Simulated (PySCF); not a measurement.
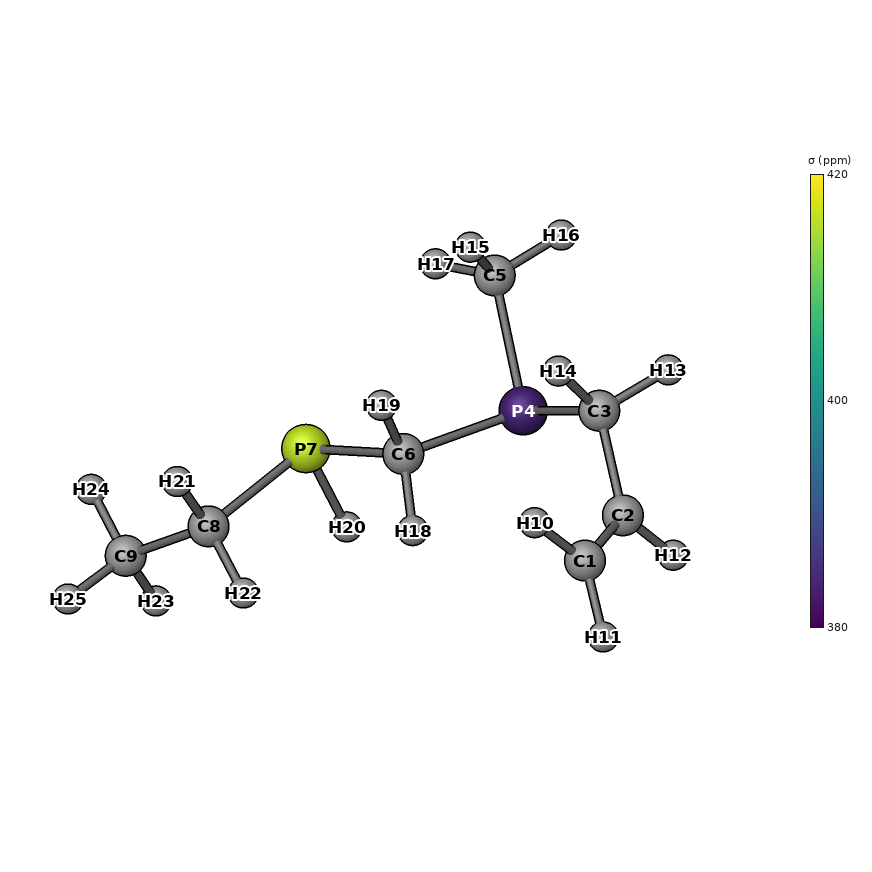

Atoms are coloured by their isotropic NMR shieldings (P only, the others grey). Computed geometry: GFN2-xTB optimisation. No frequency run is at hand to confirm it as a minimum. Properties computed with GIAO PBE0/pcSseg-1 NMR shielding, non-relativistic, gas phase (PySCF 2.14.0).

Give the isotropic NMR shieldings of the P atoms atom by atom.

```csv
atom,σ (ppm)
P4,384.2
P7,415.9
```

The geometry is semi-empirical. Around P such bond lengths and angles can be off by a tenth of an ångström or more and by several degrees, and values that hang on the shape move with them.

Cost: the PBE0/pcSseg-1 NMR shielding run behind this (25 atoms in its input) took 3.4 min of wall time on one thread (processor not recorded).
